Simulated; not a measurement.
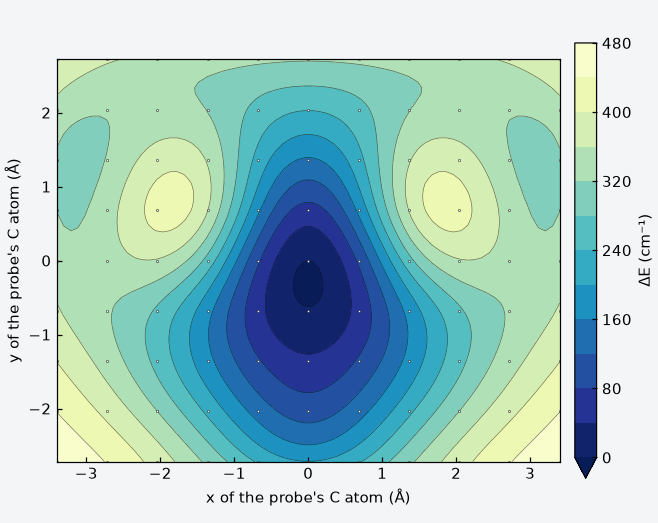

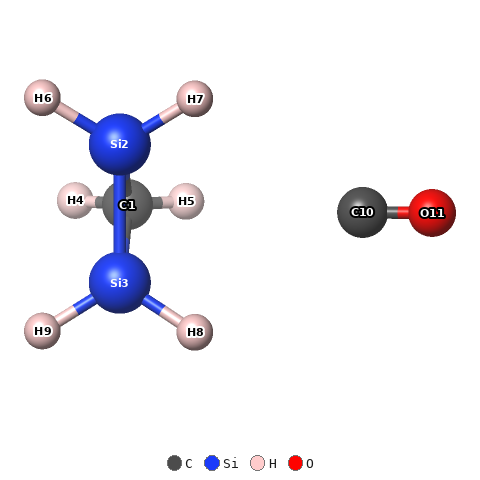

Energy landscape of CH₆Si₂ (SMILES C1[SiH2][SiH2]1) with the probe CO. The probe is moved over a plane parallel to the molecule's main plane, 3.95 Å above it. First axis: x of the probe's C atom. Second axis: y of the probe's C atom. Nothing is relaxed (molecule and probe rigid, the probe upright with C nearest the plane). Grid: 11 × 9 points; 72 points were computed and 27 follow by symmetry. Points are written as (first, second). Energies are in cm⁻¹, from the lowest grid point. Level of theory: RKS PBE-D4/def2-SVPD.

Drawn: filled contours, dots at the grid points. Between grid points the surface is interpolated. The second picture is the structure at the lowest point.

### Summarise what can be read from the map.

The lowest grid point is at (0.00 Å, 0.00 Å). The highest grid point, (−3.40 Å, −2.72 Å), lies 476 cm⁻¹ above the lowest. On the interpolated surface the easiest way out of the lowest well to the well at about (−3.11 Å, 1.26 Å) passes a barrier of about 330 cm⁻¹. Fitted over the points near the minimum, the curvatures are about 0.018 and 0.041 eV/Å² along the soft and the stiff direction.

The whole map (72 points run) took 6.9 min on 1 thread of Arm Neoverse V2, with other jobs on the host.
